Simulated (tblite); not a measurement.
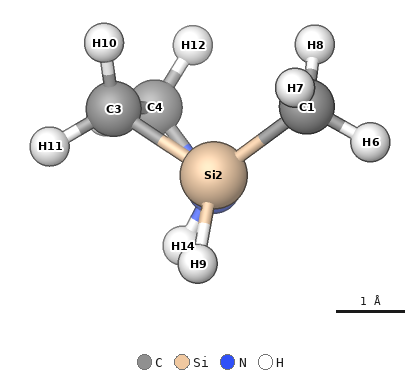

The starting structure (ball-and-stick view, seen at an oblique angle; atoms are numbered from 1 in the order of the input). Bond lengths as drawn: C–C 1.54 Å, C–H 1.08 to 1.11 Å, C–N 1.48 Å, C–Si 1.83 to 1.85 Å, H–N 1.01 Å, H–Si 1.47 Å and N–Si 1.72 Å.

## C3H9NSi: geometry relaxation

C3H9NSi, SMILES C[Si@H]1CCN1, computed with GFN2-xTB geometry optimisation, gas phase (tblite 0.8.0).

**Input file**
```
{"job": {"xc": "GFN2-xTB", "basis": "xTB", "kind": "relax"}, "charge": 0, "multiplicity": 1}
C      1.858200    -0.454000    -0.600500
Si     0.541500     0.710800    -0.083600
C     -1.153200     0.213800    -0.641700
C     -1.289600    -0.510900     0.715700
N     -0.225600     0.272400     1.389800
H      2.746500    -0.347700     0.009400
H      2.144600    -0.274200    -1.643400
H      1.535000    -1.490600    -0.522200
H      0.855400     2.150400    -0.069400
H     -1.236400    -0.430700    -1.518300
H     -1.848500     1.062500    -0.765600
H     -1.071600    -1.598600     0.678600
H     -2.279700    -0.422400     1.207000
H     -0.577400     1.118700     1.822000
```

The first line tells a small driver script what to run in tblite; the rest is the geometry in Å.

Run as:
```bash
OMP_NUM_THREADS=1 python <driver script> task.json out
```

**Output**
```
step      E/eV     max force
  0    -425.12074    2.006
  1    -425.26735    0.804
  2    -425.31726    0.667
  3    -425.36601    0.595
  4    -425.39217    0.551
  5    -425.41739    0.449
  6    -425.43834    0.401
  7    -425.45791    0.384
  8    -425.47248    0.291
  9    -425.48253    0.257
 10    -425.49158    0.258
 11    -425.50019    0.274
 12    -425.50867    0.296
 13    -425.51959    0.321
 14    -425.53385    0.348
 15    -425.55100    0.358
 16    -425.56544    0.705
 17    -425.57016    0.730
 18    -425.58952    0.508
 19    -425.60106    0.446
 20    -425.61419    0.638
 21    -425.63243    0.682
 22    -425.65141    0.321
 23    -425.64341    1.536
 24    -425.67791    0.395
 25    -425.68781    0.252
 26    -425.68752    1.194
 27    -425.70922    0.198
 28    -425.71509    0.165
 29    -425.72480    0.330
 30    -425.72864    0.162
 31    -425.73576    0.224
 32    -425.74113    0.248
 33    -425.74564    0.169
 34    -425.74812    0.152
 35    -425.75066    0.120
 36    -425.75265    0.122
 37    -425.75475    0.106
 38    -425.75676    0.101
 39    -425.75865    0.088
 40    -425.76024    0.090
 41    -425.76156    0.091
 42    -425.76280    0.096
 43    -425.76435    0.099
 44    -425.76640    0.127
 45    -425.76869    0.125
 46    -425.77064    0.101
 47    -425.77207    0.080
 48    -425.77330    0.077
 49    -425.77470    0.102
 50    -425.77616    0.105
 51    -425.77747    0.117
 52    -425.77879    0.119
 53    -425.78030    0.115
 54    -425.78194    0.111
 55    -425.78351    0.099
 56    -425.78492    0.110
 57    -425.78639    0.113
 58    -425.78827    0.104
 59    -425.79066    0.147
 60    -425.79319    0.176
 61    -425.79553    0.124
 62    -425.79659    0.224
 63    -425.79938    0.127
 64    -425.80091    0.192
 65    -425.80141    0.284
 66    -425.80338    0.100
 67    -425.80412    0.079
 68    -425.80557    0.079
 69    -425.80654    0.068
 70    -425.80731    0.075
 71    -425.80780    0.085
 72    -425.80828    0.074
 73    -425.80869    0.048
 74    -425.80912    0.058
 75    -425.80943    0.075
 76    -425.80966    0.070
 77    -425.80980    0.047
 78    -425.80989    0.028
 79    -425.80995    0.020
 80    -425.80999    0.014
 81    -425.81001    0.013
 82    -425.81002    0.009
 83    -425.81004    0.011
 84    -425.81006    0.010
 85    -425.81007    0.007
 86    -425.81008    0.007
 87    -425.81009    0.008
 88    -425.81010    0.008
 89    -425.81011    0.009
 90    -425.81012    0.013
 91    -425.81014    0.014
 92    -425.81016    0.017
 93    -425.81018    0.015
 94    -425.81020    0.009
 95    -425.81021    0.009
 96    -425.81023    0.013
 97    -425.81024    0.014
 98    -425.81025    0.009
 99    -425.81025    0.006
100    -425.81025    0.005
101    -425.81026    0.004
102    -425.81026    0.003
103    -425.81026    0.001
```

**Trajectory as extended XYZ (Å, eV, eV/Å), 12 frames, from step=0 to step=103**
```
14
Properties=species:S:1:pos:R:3:forces:R:3 step=0 energy=-425.12074
C     1.8582   -0.4540   -0.6005    1.0560  -0.8150  -0.6800
Si    0.5415    0.7108   -0.0836    0.5230   1.8260  -0.2980
C    -1.1532    0.2138   -0.6417   -1.3760  -0.7910  -1.2260
C    -1.2896   -0.5109    0.7157   -0.7820   0.7320  -0.1230
N    -0.2256    0.2724    1.3898   -0.0980  -0.6630   1.7970
H     2.7465   -0.3477    0.0094    0.1170   0.0090   0.0070
H     2.1446   -0.2742   -1.6434   -0.0040  -0.0880   0.2930
H     1.5350   -1.4906   -0.5222    0.0160   0.0540  -0.0180
H     0.8554    2.1504   -0.0694    0.1410  -0.1270  -0.2070
H    -1.2364   -0.4307   -1.5183   -0.2540   0.0380   0.0160
H    -1.8485    1.0625   -0.7656    0.1860  -0.5660   0.2060
H    -1.0716   -1.5986    0.6786    0.2780   0.7660  -0.0100
H    -2.2797   -0.4224    1.2070    0.4670   0.1300  -0.2070
H    -0.5774    1.1187    1.8220   -0.2690  -0.5030   0.4500
14
Properties=species:S:1:pos:R:3:forces:R:3 step=9 energy=-425.48253
C     1.9010   -0.4502   -0.6061    0.0210  -0.0150   0.0030
Si    0.5453    0.7704   -0.0807   -0.1940  -0.0520  -0.0720
C    -1.1809    0.1910   -0.6922   -0.1110  -0.0650   0.0310
C    -1.3184   -0.4490    0.6943    0.0330   0.0480   0.0500
N    -0.2437    0.2722    1.4097    0.0130  -0.0730   0.0520
H     2.7987   -0.3662   -0.0071    0.0370   0.0870   0.1190
H     2.1933   -0.2986   -1.6385   -0.0160   0.1060  -0.0910
H     1.5549   -1.4744   -0.5250   -0.0670  -0.0650   0.0610
H     0.9139    2.1770   -0.1478    0.0500   0.1120  -0.0970
H    -1.3218   -0.4855   -1.5272    0.1340  -0.0790  -0.0700
H    -1.9057    0.9940   -0.7970    0.0610   0.1040  -0.0480
H    -1.0294   -1.5051    0.6667   -0.2400   0.0580   0.0630
H    -2.2891   -0.3344    1.1824    0.0560  -0.0960  -0.1070
H    -0.6187    0.9584    2.0464    0.2240  -0.0700   0.1050
14
Properties=species:S:1:pos:R:3:forces:R:3 step=18 energy=-425.58952
C     1.8943   -0.4015   -0.5884    0.0900  -0.0130   0.0090
Si    0.5216    0.8016   -0.1066   -0.2760  -0.1290   0.0160
C    -1.1804    0.1664   -0.7158   -0.1600  -0.0550   0.1530
C    -1.3929   -0.4031    0.6974    0.1330  -0.0530   0.1000
N    -0.2539    0.2693    1.3494   -0.1830   0.1970   0.2300
H     2.7632   -0.2786    0.0394    0.2150   0.0420   0.1110
H     2.2029   -0.2457   -1.6117    0.0910  -0.0050  -0.1770
H     1.5664   -1.4280   -0.4876   -0.0470  -0.1140  -0.0140
H     0.9411    2.1837   -0.3321   -0.1160   0.0810   0.0630
H    -1.2571   -0.5585   -1.5234    0.0540   0.0470   0.1020
H    -1.8888    0.9675   -0.9052   -0.0160   0.0040  -0.0750
H    -1.2079   -1.4841    0.7199   -0.0570   0.0070  -0.0120
H    -2.3802   -0.2464    1.1573    0.3060   0.3120  -0.1140
H    -0.3289    0.6569    2.2852   -0.0330  -0.3210  -0.3920
14
Properties=species:S:1:pos:R:3:forces:R:3 step=28 energy=-425.71509
C     1.9367   -0.3620   -0.5820   -0.0050   0.0150  -0.0130
Si    0.5011    0.7892   -0.1284   -0.0100  -0.0430  -0.0240
C    -1.1957    0.1416   -0.7202    0.0130   0.0200   0.0450
C    -1.4449   -0.3380    0.7156   -0.0820   0.0270  -0.0200
N    -0.2936    0.3149    1.3232   -0.0510  -0.0270  -0.1110
H     2.7835   -0.1957    0.0740    0.0740  -0.0320  -0.0170
H     2.2679   -0.2236   -1.6034    0.0700   0.0280  -0.0520
H     1.6175   -1.3938   -0.4728    0.0970  -0.0680   0.0060
H     0.8263    2.1901   -0.4051   -0.0340   0.0560   0.1510
H    -1.1905   -0.6396   -1.4747   -0.1090  -0.0040   0.0950
H    -1.9082    0.9077   -1.0094    0.0390  -0.0420  -0.0740
H    -1.4012   -1.4324    0.7979   -0.0430   0.1030   0.0760
H    -2.3827    0.0171    1.1541   -0.0450  -0.0630  -0.0430
H    -0.1168    0.2240    2.3090    0.0860   0.0320  -0.0170
14
Properties=species:S:1:pos:R:3:forces:R:3 step=37 energy=-425.75475
C     1.9786   -0.3538   -0.5978    0.0370  -0.0350  -0.0280
Si    0.4996    0.7538   -0.1457    0.0100  -0.0560  -0.0390
C    -1.2155    0.1244   -0.7262    0.0250  -0.0390   0.0250
C    -1.4854   -0.2924    0.7269   -0.0380  -0.0280  -0.0430
N    -0.3044    0.3250    1.3139   -0.0440  -0.0340   0.0440
H     2.8253   -0.1751    0.0578   -0.0150   0.0720   0.0240
H     2.3233   -0.2089   -1.6148   -0.0090   0.0780  -0.0610
H     1.7087   -1.4011   -0.4943   -0.0060  -0.0400  -0.0010
H     0.7653    2.1893   -0.2912    0.0430  -0.0270   0.0110
H    -1.2495   -0.7061   -1.4255    0.0320   0.0220   0.0190
H    -1.9026    0.8883   -1.0811    0.0520  -0.0350   0.0610
H    -1.4906   -1.3831    0.8503   -0.0490   0.0710   0.0180
H    -2.4166    0.1087    1.1393    0.0340   0.0190   0.0420
H    -0.0368    0.1306    2.2661   -0.0710   0.0310  -0.0720
14
Properties=species:S:1:pos:R:3:forces:R:3 step=46 energy=-425.77064
C     2.0045   -0.3488   -0.6321    0.0440   0.0030   0.0380
Si    0.5004    0.7036   -0.1441    0.0060  -0.0340   0.0480
C    -1.2208    0.0915   -0.7198    0.0020   0.0390  -0.0090
C    -1.5223   -0.2732    0.7403   -0.0140  -0.0330  -0.0630
N    -0.3185    0.3049    1.3173   -0.0380  -0.0890   0.0280
H     2.8296   -0.1173    0.0331    0.0700   0.0030   0.0140
H     2.3421   -0.1475   -1.6436   -0.0440  -0.0150   0.0000
H     1.8056   -1.4137   -0.5413   -0.0120   0.0280  -0.0580
H     0.8171    2.1353   -0.2431   -0.0410  -0.0260  -0.0280
H    -1.2711   -0.7490   -1.4063    0.0300   0.0100   0.0620
H    -1.8740    0.8709   -1.0966   -0.0330   0.0020   0.0000
H    -1.5823   -1.3575    0.8979   -0.0460   0.0660   0.0020
H    -2.4323    0.1887    1.1404    0.0460  -0.0130  -0.0160
H    -0.0788    0.1117    2.2758    0.0280   0.0590  -0.0190
14
Properties=species:S:1:pos:R:3:forces:R:3 step=56 energy=-425.78492
C     2.0515   -0.3293   -0.6423    0.0030  -0.0030  -0.0210
Si    0.5102    0.6474   -0.1168   -0.0040   0.0340   0.0300
C    -1.2201    0.0744   -0.7046   -0.0020   0.0050  -0.0520
C    -1.5643   -0.2440    0.7537   -0.0240  -0.0470  -0.0530
N    -0.3082    0.2072    1.3284   -0.0250  -0.0760   0.0110
H     2.8974   -0.0885   -0.0051   -0.0420   0.0150   0.0130
H     2.3312   -0.0668   -1.6578    0.0160  -0.0310  -0.0080
H     1.9041   -1.4044   -0.6014   -0.0170   0.0040  -0.0080
H     0.8011    2.0822   -0.2487   -0.0320   0.0460   0.0130
H    -1.2571   -0.7923   -1.3554   -0.0040  -0.0470  -0.0010
H    -1.8654    0.8356   -1.1280    0.0360   0.0540  -0.0250
H    -1.7448   -1.3104    0.9215    0.0030  -0.0280   0.0550
H    -2.4327    0.3095    1.1297    0.0960   0.0430   0.0310
H    -0.1034    0.0790    2.3045   -0.0050   0.0310   0.0150
14
Properties=species:S:1:pos:R:3:forces:R:3 step=65 energy=-425.80141
C     2.0690   -0.3070   -0.6558    0.0310  -0.0130  -0.0590
Si    0.5137    0.6174   -0.0963    0.0470  -0.0030   0.0200
C    -1.2049    0.0469   -0.7016   -0.0360   0.0060  -0.0430
C    -1.5758   -0.2380    0.7577   -0.0430   0.0040   0.0040
N    -0.2595    0.0303    1.3233   -0.1160  -0.0440   0.2550
H     2.9212   -0.0652   -0.0289   -0.0410   0.0140   0.0180
H     2.3222   -0.0162   -1.6709    0.0240   0.0000   0.0100
H     1.9428   -1.3853   -0.6456   -0.0220   0.0150   0.0370
H     0.7262    2.0697   -0.2214    0.0180   0.0240   0.0180
H    -1.2463   -0.8344   -1.3311    0.0090  -0.0420  -0.0080
H    -1.8110    0.8178   -1.1624   -0.0870   0.0060   0.0130
H    -1.8957   -1.2706    0.9422    0.0530   0.0440   0.0000
H    -2.3600    0.4282    1.1429    0.1410   0.0010  -0.0390
H    -0.1425    0.1059    2.3256    0.0230  -0.0120  -0.2270
14
Properties=species:S:1:pos:R:3:forces:R:3 step=74 energy=-425.80912
C     2.0725   -0.2938   -0.6617    0.0360  -0.0160   0.0060
Si    0.5068    0.6085   -0.1016    0.0310   0.0040  -0.0190
C    -1.2129    0.0372   -0.7085   -0.0120   0.0100   0.0010
C    -1.5788   -0.2228    0.7564   -0.0100  -0.0090   0.0140
N    -0.2457   -0.0265    1.3106   -0.0220  -0.0050  -0.0530
H     2.9089   -0.0416   -0.0194    0.0050   0.0190   0.0260
H     2.3450   -0.0057   -1.6720   -0.0250  -0.0070   0.0100
H     1.9531   -1.3721   -0.6378   -0.0090  -0.0030  -0.0150
H     0.7025    2.0660   -0.1897    0.0170   0.0270   0.0000
H    -1.2411   -0.8606   -1.3172   -0.0060  -0.0020   0.0130
H    -1.8371    0.7885   -1.1787   -0.0160   0.0000  -0.0200
H    -1.9529   -1.2309    0.9576   -0.0100  -0.0040   0.0080
H    -2.3090    0.5011    1.1349    0.0280  -0.0160   0.0190
H    -0.1120    0.0524    2.3049   -0.0070   0.0010   0.0100
14
Properties=species:S:1:pos:R:3:forces:R:3 step=84 energy=-425.81006
C     2.0744   -0.2919   -0.6580   -0.0010   0.0000   0.0000
Si    0.5051    0.6111   -0.1082    0.0080  -0.0030  -0.0050
C    -1.2185    0.0387   -0.7105   -0.0010   0.0010   0.0050
C    -1.5797   -0.2208    0.7561    0.0020  -0.0050   0.0030
N    -0.2418   -0.0379    1.3011    0.0030   0.0020  -0.0020
H     2.9062   -0.0351   -0.0107   -0.0020   0.0000  -0.0010
H     2.3470   -0.0051   -1.6681    0.0050   0.0000   0.0040
H     1.9541   -1.3701   -0.6350    0.0040   0.0030   0.0010
H     0.7075    2.0699   -0.1891   -0.0030  -0.0030  -0.0030
H    -1.2415   -0.8644   -1.3120   -0.0050   0.0020   0.0040
H    -1.8485    0.7814   -1.1874   -0.0030   0.0040   0.0030
H    -1.9633   -1.2251    0.9597   -0.0030   0.0010  -0.0020
H    -2.2975    0.5096    1.1441    0.0010  -0.0010  -0.0020
H    -0.1041    0.0391    2.2956   -0.0040   0.0000  -0.0040
14
Properties=species:S:1:pos:R:3:forces:R:3 step=93 energy=-425.81018
C     2.0773   -0.2919   -0.6569    0.0000   0.0000   0.0010
Si    0.5040    0.6088   -0.1127    0.0140  -0.0040   0.0000
C    -1.2224    0.0403   -0.7102   -0.0030  -0.0010   0.0020
C    -1.5802   -0.2207    0.7566    0.0010  -0.0050   0.0080
N    -0.2408   -0.0399    1.2983    0.0050   0.0050  -0.0060
H     2.9046   -0.0326   -0.0047   -0.0030  -0.0030  -0.0010
H     2.3566   -0.0058   -1.6654   -0.0050   0.0050   0.0070
H     1.9602   -1.3705   -0.6341    0.0000   0.0050   0.0040
H     0.7050    2.0679   -0.1972   -0.0020  -0.0070  -0.0010
H    -1.2509   -0.8626   -1.3113   -0.0020   0.0010  -0.0100
H    -1.8517    0.7858   -1.1831   -0.0040   0.0050  -0.0070
H    -1.9642   -1.2252    0.9579   -0.0020  -0.0030   0.0060
H    -2.2970    0.5089    1.1481    0.0030   0.0010  -0.0030
H    -0.1013    0.0369    2.2924    0.0000   0.0000   0.0010
14
Properties=species:S:1:pos:R:3:forces:R:3 step=103 energy=-425.81026
C     2.0790   -0.2921   -0.6549    0.0000   0.0000   0.0000
Si    0.5035    0.6066   -0.1158    0.0010  -0.0010   0.0000
C    -1.2252    0.0407   -0.7105    0.0000   0.0000   0.0000
C    -1.5797   -0.2217    0.7571    0.0010   0.0000   0.0000
N    -0.2394   -0.0411    1.2963    0.0010   0.0010   0.0000
H     2.9037   -0.0320    0.0001   -0.0010  -0.0010   0.0000
H     2.3604   -0.0042   -1.6621    0.0000   0.0000   0.0000
H     1.9633   -1.3708   -0.6326    0.0000   0.0010  -0.0010
H     0.7029    2.0655   -0.2039    0.0000   0.0000   0.0000
H    -1.2579   -0.8597   -1.3153   -0.0010  -0.0010   0.0000
H    -1.8537    0.7894   -1.1801    0.0000   0.0000   0.0000
H    -1.9635   -1.2262    0.9597    0.0000   0.0000   0.0000
H    -2.2953    0.5083    1.1497    0.0000   0.0000   0.0000
H    -0.0985    0.0368    2.2902    0.0000   0.0000   0.0000
```

**Results in brief**

| quantity | value |
| --- | --- |
| outcome | converged |
| total energy | −425.8103 eV |
| hardware | 1 CPU thread, shared host |
| peak memory | 0.18 GiB |

The GFN2-xTB geometry optimisation behind this (14 atoms in its input) took 0.39 s of wall time on one thread of Arm Neoverse V2. The machine was shared with other jobs.
